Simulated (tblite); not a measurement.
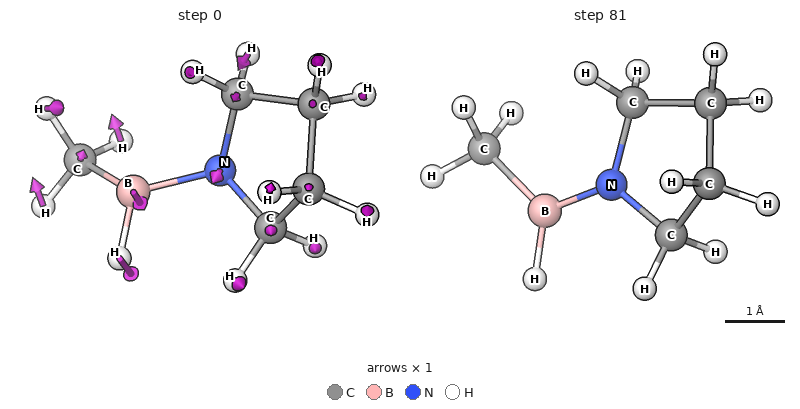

The structure of C5H12BN before (left) and after (right) a relaxation, at one scale. The purple arrows give the displacements, at their true length.

Style: ball-and-stick. Shown at a tilt.

Computed with GFN2-xTB geometry optimisation, gas phase (tblite 0.8.0). 

**Summarise the run.**

The energy falls by 34.4 kcal/mol in 81 geometry steps. An H atom moves most after the best rigid fit: 0.99 Å. By element the largest moves are H 0.99 Å, B 0.62 Å, N 0.37 Å, C 0.25 Å. Among the contacts that change: B–N 1.522 → 1.381 Å, C–H 1.120 → 1.094 Å, B–C 1.610 → 1.588 Å, C–C 1.506 → 1.526 Å. Bond angles that change, for instance: B–N–C 112.9° → 125.2°, B–N–C 113.3° → 125.6°, C–B–H 113.8° → 122.1°. The run took 0.4 s on 1 thread of Arm Neoverse V2 (shared host).
